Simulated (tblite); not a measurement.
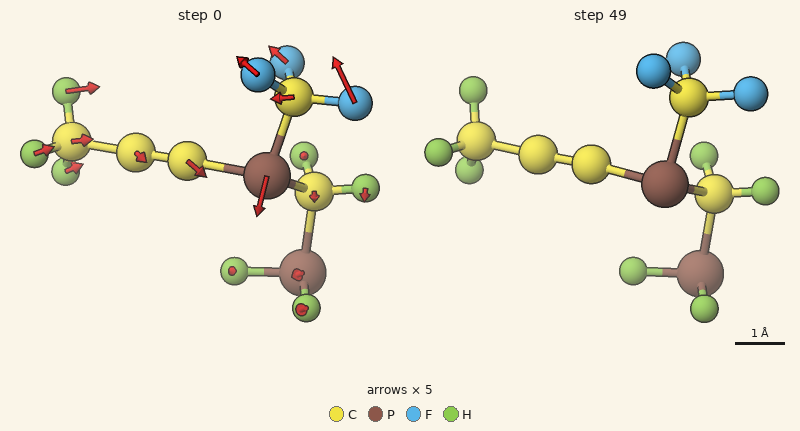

The structure of C5H7F3P2 before (left) and after (right) a relaxation, at one scale. The red arrows give the displacements, 5 times their true length.

A ball-and-stick model, seen at a tilt.

Computed with GFN2-xTB geometry optimisation, gas phase in tblite. 

### Describe what moved and what it gained.

Over 49 geometry steps the energy falls by 15.3 kcal/mol. The atom that moves furthest after the best rigid fit is an F atom (0.22 Å). By element the largest moves are F 0.22 Å, P 0.18 Å, H 0.16 Å, C 0.11 Å. Near-neighbour distances that change, for instance: C–P 1.765 → 1.898 Å, C–P 1.837 → 1.756 Å, C–C 1.474 → 1.440 Å, C–P 1.829 → 1.859 Å. Among the angles between lasting bonds that change: C–P–C 102.0° → 94.4°, P–C–F 107.6° → 114.2°, F–C–F 112.4° → 106.4°. The run took 0.37 s on 1 thread of Arm Neoverse V2, on a shared host.
